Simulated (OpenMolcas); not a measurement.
**CH4MgO (MgMe(OH)) at 6 levels**

Aim: a comparison of 6 runs (HF/STO-3G, M06/6-31G, B3LYP/6-31G*, PBE0/def2-SVP, MP2/pcseg-2, CCSD(T)/pc-1) of CH4MgO (MgMe(OH)). 

The calculation is run with OpenMolcas 26.06.

5 further runs of the same task are left out: 5 set aside as unsound or not needed.

### 1 Starting point

CH4MgO: 7 atoms, total charge 0, spin state singlet. As SMILES, `[CH3][Mg][OH]`. The shape comes from GFN2-xTB, which is rough for such elements, and wasn't checked as a minimum.

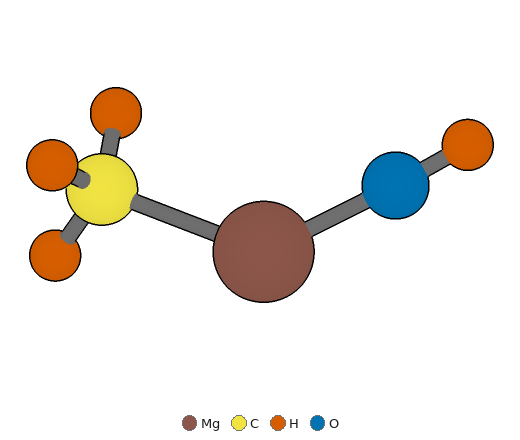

The structure, seen from a chosen angle (magnesium brown, carbon yellow, hydrogen orange, oxygen blue).

### 2 Energy and gradient at HF/STO-3G (run 1)

job.input

```
&gateway
 baslib = $CurrDir
 coord
 7
 bohr
 Mg    -1.19349433     0.59562278    -1.44868294
 C     -0.22565220     0.17379811     2.31449876
 H      1.80569000    -0.05293123     2.41370938
 H     -1.14154576    -1.49418755     3.06933097
 H     -0.79856047     1.82447388     3.38140034
 O      0.31908026    -0.26662146    -4.13678056
 H      1.23448249    -0.78011674    -5.59347595
 basis = STO-3G
 group = NoSym

&seward

&scf
 thresholds = 1e-10 1e-07 1e-07 1e-05
 prorbitals = 1 1

&alaska
```

The basis set STO-3G is read from a file made from the Basis Set Exchange's data (not shown).

Started as:

```sh
$ export MOLCAS_MEM=1860
$ pymolcas job.input > job.log
```

What it wrote:

```text
--- Start Module: gateway ---
[...]
--- Stop Module: gateway /rc=_RC_ALL_IS_WELL_ ---
[...]
      Basis functions           23
[...]
--- Start Module: scf ---
[...]
       Convergence after  11 Iterations
[...]
::    Total SCF energy                               -310.6660820943
[...]
      Total spin, S                                     0.0000000000
[...]
      Total electronic charge=   30.000000
      Total            charge=   -0.000000
[...]
      Dipole Moment (debye):
      Origin of the operator (angstrom)=   -0.2373    0.1096   -0.6599
                   X= -3.0941E+00               Y=  1.6077E+00               Z= -1.3509E+00           Total=  3.7394E+00
      Quadrupole Moment (debye*angstrom):
[...]
--- Stop Module: scf /rc=_RC_ALL_IS_WELL_ ---
--- Start Module: alaska ---
[...]
 *              Molecular gradients               *
 **************************************************
  Irreducible representation: a
 ------------------------------------------------------------------------------------------
                              X                       Y                       Z
 ------------------------------------------------------------------------------------------
  MG1              -4.90946938499652E-02    2.57742513369950E-02   -8.35381654662148E-03
  C2                2.81413692855867E-02   -1.31363173395426E-02    5.62143116869978E-02
  H3                2.01169260839329E-03   -1.68565345409710E-04   -5.76118437487183E-03
  H4               -3.96225447657828E-03   -2.52365570166413E-03   -7.56618410305232E-03
  H5               -4.46366419475852E-03    5.03790620968614E-03   -9.22574440236623E-03
  O6                3.61439891942434E-02   -1.99581200260086E-02   -4.56437821589866E-02
  H7               -8.77643856691579E-03    4.97450086594098E-03    2.03363998989001E-02
 ------------------------------------------------------------------------------------------
--- Stop Module: alaska /rc=_RC_ALL_IS_WELL_ ---
[...]
```

It took 1.9 s on 1 thread of Arm Neoverse V1, shared host; peak memory 0.37 GiB.

### 3 The charge distribution at M06/6-31G (Cholesky decomposition, PCM water) (run 2)

coord.xyz

```xyz
7

Mg    -0.631570     0.315190    -0.766610
C     -0.119410     0.091970     1.224780
H      0.955530    -0.028010     1.277280
H     -0.604080    -0.790690     1.624220
H     -0.422580     0.965470     1.789360
O      0.168850    -0.141090    -2.189090
H      0.653260    -0.412820    -2.959940
```

calc.input

```
>>> EXPORT MOLCAS_PRINT=2
&GATEWAY
Coord=coord.xyz
Basis=6-31G
Group=NoSym
RF-Input
PCM-Model
Solvent=water
End of RF-Input
&SEWARD
Medium
&SCF
KSDFT=M06
PrOrbitals=1 1
&LOCALISATION
Pipek-Mezey
```

Started as:

```sh
$ export MOLCAS_MEM=1860
$ pymolcas calc.input > calc.log
```

What it wrote:

```text
--- Start Module: gateway ---
[...]
--- Stop Module: gateway /rc=_RC_ALL_IS_WELL_ ---
[...]
      Basis functions           39
[...]
--- Start Module: scf ---
[...]
       Convergence after  10 Iterations
[...]
::    Total KS-DFT energy                            -315.7513450500
[...]
      Total spin, S                                     0.0000000000
[...]
      Total electronic charge=   30.000000
      Total            charge=   -0.000000
[...]
      Dipole Moment (debye):
      Origin of the operator (angstrom)=   -0.2373    0.1096   -0.6599
                   X= -3.3107E+00               Y=  1.7091E+00               Z= -1.7407E+00           Total=  4.1124E+00
      Quadrupole Moment (debye*angstrom):
[...]
--- Stop Module: scf /rc=_RC_ALL_IS_WELL_ ---
[...]
--- Start Module: localisation ---
[...]
--- Stop Module: localisation /rc=_RC_ALL_IS_WELL_ ---
[...]
```

Wall time 5.4 s (1 thread of Arm Neoverse V1, shared host); peak memory 0.24 GiB.

Atomic charges (e):

```csv
atom,Mulliken
Mg1,+1.282
C2,-0.959
H3,+0.134
H4,+0.134
H5,+0.133
O6,-1.115
H7,+0.392
```

Run 3 isn't shown in full; the table further down has it.

### 4 Energy and forces at PBE0/def2-SVP (run 4)

calc.inp

```
&GATEWAY
BasLib
$CurrDir
Coord
7
angstrom
Mg      -0.631570       0.315190      -0.766610
C       -0.119410       0.091970       1.224780
H        0.955530      -0.028010       1.277280
H       -0.604080      -0.790690       1.624220
H       -0.422580       0.965470       1.789360
O        0.168850      -0.141090      -2.189090
H        0.653260      -0.412820      -2.959940
Basis
def2-SVP
Group
NoSym
&SEWARD
GridInput
Grid=UltraFine
End of Grid
&SCF
KSDFT
PBE0
Thresholds
1e-10 1e-07 1e-07 1e-05
PrOrbitals
0
&ALASKA
```

The basis set def2-SVP is read from a file made from the Basis Set Exchange's data (not shown).

Started as:

```sh
$ export MOLCAS_MEM=1860
$ pymolcas calc.inp > calc.log
```

What it wrote:

```text
--- Start Module: gateway ---
[...]
--- Stop Module: gateway /rc=_RC_ALL_IS_WELL_ ---
[...]
      Basis functions           66
[...]
--- Start Module: scf ---
[...]
       Convergence after  15 Iterations
[...]
::    Total KS-DFT energy                            -315.4301997200
[...]
      Total spin, S                                     0.0000000000
[...]
      Total electronic charge=   30.000000
      Total            charge=   -0.000000
[...]
      Dipole Moment (debye):
      Origin of the operator (angstrom)=   -0.2373    0.1096   -0.6599
                   X= -2.1087E+00               Y=  1.0986E+00               Z= -8.3309E-01           Total=  2.5194E+00
      Quadrupole Moment (debye*angstrom):
[...]
--- Stop Module: scf /rc=_RC_ALL_IS_WELL_ ---
[...]
--- Start Module: alaska ---
[...]
 *              Molecular gradients               *
 **************************************************
  Irreducible representation: a
 ------------------------------------------------------------------------------------------
                              X                       Y                       Z
 ------------------------------------------------------------------------------------------
  MG1               3.31244158514910E-03   -2.46416452004494E-03   -2.93070040011743E-02
  C2                1.50653234390145E-02   -8.16451590703710E-03    7.61651470558178E-03
  H3               -1.20349529718959E-02    8.87979841560749E-04    1.16069508125843E-03
  H4                4.67551487111195E-03    9.13765754347473E-03   -7.84757356700738E-03
  H5                1.37750306212903E-03   -6.96970300919020E-03   -1.23818089876866E-02
  O6               -1.37027367041445E-02    8.17176641426620E-03    3.83575515684180E-02
  H7                1.30690671862910E-03   -5.99020363042158E-04    2.40162520067244E-03
 ------------------------------------------------------------------------------------------
--- Stop Module: alaska /rc=_RC_ALL_IS_WELL_ ---
[...]
```

Run time: 19 s. Hardware: 1 thread of Arm Neoverse V1, shared host; peak memory 0.41 GiB.

Run 5 isn't shown in full; the table further down has it.

### 5 A single-point energy at CCSD(T)/pc-1 (Cholesky decomposition) (run 6)

geom.xyz

```xyz
7

Mg    -0.631570     0.315190    -0.766610
C     -0.119410     0.091970     1.224780
H      0.955530    -0.028010     1.277280
H     -0.604080    -0.790690     1.624220
H     -0.422580     0.965470     1.789360
O      0.168850    -0.141090    -2.189090
H      0.653260    -0.412820    -2.959940
```

job.inp

```
* CH4MgO CCSD(T)
>>> EXPORT MOLCAS_PRINT=2
&GATEWAY
Coord
geom.xyz
Basis
pc-1
Group
NoSym
&SEWARD
High
&SCF
Iterations
50
PrOrbitals
1 1
&CHCC
Frozen
4
&CHT3
Frozen
4
```

Started as:

```sh
$ export MOLCAS_MEM=1860
$ pymolcas job.inp > job.log
```

What it wrote:

```text
--- Start Module: gateway ---
[...]
--- Stop Module: gateway /rc=_RC_ALL_IS_WELL_ ---
[...]
      Basis functions           58
[...]
       Convergence after  11 Iterations
[...]
::    Total SCF energy                               -314.6241974666
[...]
      Total spin, S                                     0.0000000000
[...]
      Total electronic charge=   30.000000
      Total            charge=   -0.000000
[...]
      Dipole Moment (debye):
      Origin of the operator (angstrom)=   -0.2373    0.1096   -0.6599
                   X= -2.7858E+00               Y=  1.4454E+00               Z= -1.1005E+00           Total=  3.3258E+00
      Quadrupole Moment (debye*angstrom):
[...]
--- Start Module: chcc ---
[...]
--- Stop Module: chcc /rc=_RC_ALL_IS_WELL_ ---
[...]
--- Start Module: cht3 ---
[...]
--- Stop Module: cht3 /rc=_RC_ALL_IS_WELL_ ---
[...]
```

Wall time 23 s (1 thread of Arm Neoverse V1, shared host); peak memory 0.24 GiB.

### 6 Overview of the runs

```csv
run,level,integral approximation,task,energy (Eh),dipole moment (D) of the reference,HOMO energy (eV),LUMO energy (eV),wall time
1,HF/STO-3G,none,gradient,-310.666082,3.74,-6.17,9.04,1.9 s
2,"M06/6-31G (Cholesky decomposition, PCM water)",CD medium,properties,-315.751345,4.11,-5.75,0.57,5.4 s
3,B3LYP/6-31G* (spherical functions),none,gradient,-315.824816,2.16,-6.37,-1.50,16 s
4,PBE0/def2-SVP,none,gradient,-315.430200,2.52,-6.76,-1.36,19 s
5,MP2/pcseg-2,none,energy,-315.208033,3.19,-9.42,0.62,26 s
6,CCSD(T)/pc-1 (Cholesky decomposition),CD high,energy,-315.023441,3.33,-9.47,1.20,23 s
```

### 7 Outcome

```
                                          quantity          value
                               run 6: total energy  -315.02344 Eh
         run 6: dipole moment (mean-field density)         3.33 D
        run 6: HOMO energy (Hartree–Fock orbitals)       -9.47 eV
        run 6: LUMO energy (Hartree–Fock orbitals)        1.20 eV
      run 6: HOMO–LUMO gap (Hartree–Fock orbitals)       10.66 eV
run 6: correlation energy (4 core orbitals frozen)     -399.2 mEh
                             run 6: (T) correction      -7.23 mEh
```

Over runs 1, 2, 3, 4 the dipole moment (its size) runs from 2.16 D (B3LYP/6-31G*) to 4.11 D (M06/6-31G). The two ends differ in method and basis and solvent. Over runs 1, 2, 3, 4 the HOMO–LUMO gap runs from 4.87 eV (B3LYP/6-31G*) to 15.21 eV (HF/STO-3G). The two ends differ in method and basis. Totals of different functionals can't be ranked against each other. In run 1 the basis is minimal, so the values are rough. All runs together took 91 s, the longest 26 s.
